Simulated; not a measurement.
# C10H10ClFTi: single-point calculation

- system: C10H10ClFTi, SMILES [F][Ti]12345678([Cl])([CH]9[CH]1[CH]2[CH]3[CH]94)[CH]1[CH]5[CH]6[CH]7[CH]18
- method: RKS PBE0-DH/def2-SVPD

The geometry comes from this level: PBE0-D4/def2-TZVP.

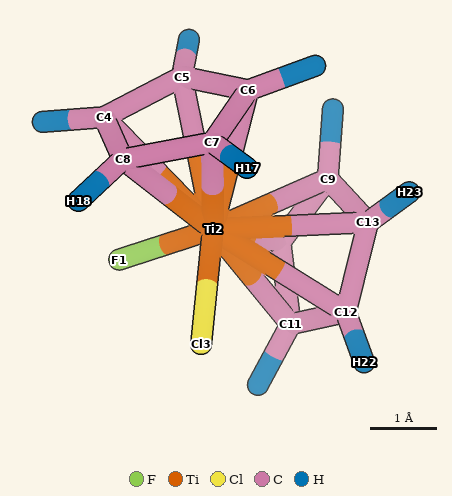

**Figure 1.** The input geometry (stick view, seen at a tilt; atoms are numbered from 1 in the order of the input). Sticks mark near contacts.

## Input file
```yaml
crystal:
  periodic: [true, true, true]
  atoms:
    - {symbol: F, position_ang: [0.548347, -0.260241, -2.180979]}
    - {symbol: Ti, position_ang: [0.261757, -0.381512, -0.393640]}
    - {symbol: Cl, position_ang: [1.206097, -2.484290, -0.079911]}
    - {symbol: C, position_ang: [-1.936971, -0.583793, -1.359757]}
    - {symbol: C, position_ang: [-1.924902, 0.500258, -0.460019]}
    - {symbol: C, position_ang: [-1.742172, -0.023600, 0.845437]}
    - {symbol: C, position_ang: [-1.576395, -1.408109, 0.734732]}
    - {symbol: C, position_ang: [-1.694210, -1.754445, -0.636743]}
    - {symbol: C, position_ang: [0.652988, 1.745547, 0.571464]}
    - {symbol: C, position_ang: [1.506800, 1.648461, -0.539568]}
    - {symbol: C, position_ang: [2.435223, 0.620194, -0.289738]}
    - {symbol: C, position_ang: [2.171355, 0.098285, 0.990524]}
    - {symbol: C, position_ang: [1.062220, 0.776279, 1.521833]}
    - {symbol: H, position_ang: [-1.996641, -0.507491, -2.433717]}
    - {symbol: H, position_ang: [-2.065133, 1.538957, -0.717738]}
    - {symbol: H, position_ang: [-1.714248, 0.548857, 1.758879]}
    - {symbol: H, position_ang: [-1.357583, -2.092681, 1.539312]}
    - {symbol: H, position_ang: [-1.557934, -2.740963, -1.049157]}
    - {symbol: H, position_ang: [-0.165185, 2.439454, 0.684036]}
    - {symbol: H, position_ang: [1.413723, 2.203465, -1.460240]}
    - {symbol: H, position_ang: [3.171084, 0.247826, -0.985160]}
    - {symbol: H, position_ang: [2.689138, -0.724360, 1.454641]}
    - {symbol: H, position_ang: [0.612660, 0.593934, 2.485506]}
basis:
  gaussian: {orbitals: def2-SVPD}
hamiltonian: {xc: {name: PBE0-DH}}
```

Launched with:
```bash
dft run in.yaml --threads 11 --pin off --events-out ev --progress --plain --max-ram 174080MiB --backend cuda --devices 0, --max-vram 75GiB
```

## The program's output
```
Error: YAML parse error: error: line 2 column 3: crystal: missing field `lattice` (a structure is typed as `lattice` and `atoms`, a molecule's as `atoms` in Å alone, or read from a run's directory, `checkpoint`)
 --> <input>:2:3
  |
1 | crystal:
2 |   periodic: [true, true, true]
  |   ^ crystal: missing field `lattice` (a structure is typed as `lattice` and `atoms`, a molecule's as `atoms` in Å alone, or read from a run's directory, `checkpoint`)
3 |   atoms:
4 |     - {symbol: F, position_ang: [0.548347, -0.260241, -2.180979]}
  |
```

## What the run reported

- outcome: refused by the program
- hardware: 11 CPU threads, shared host

## What went wrong

A setting was made wrong on purpose: periodic. The program refused the input: “YAML parse error: error: line 2 column 3: crystal: missing field `lattice` (a structure is typed as `lattice` and `atoms`, a molecule's as `atoms` in Å alone, or read from a run's directory, `checkpoint`) --> <input>:2:3 | 1 | crystal: 2 | periodic: [true, true, true] | ^ crystal: missing field `lattice` (a structure …”

Time and hardware: the run behind this (23 atoms in its input) lasted 0.05 s of wall time on one NVIDIA H100 GPU, with 11 threads of AMD EPYC 7R13. The machine was shared, and the program was a development build.
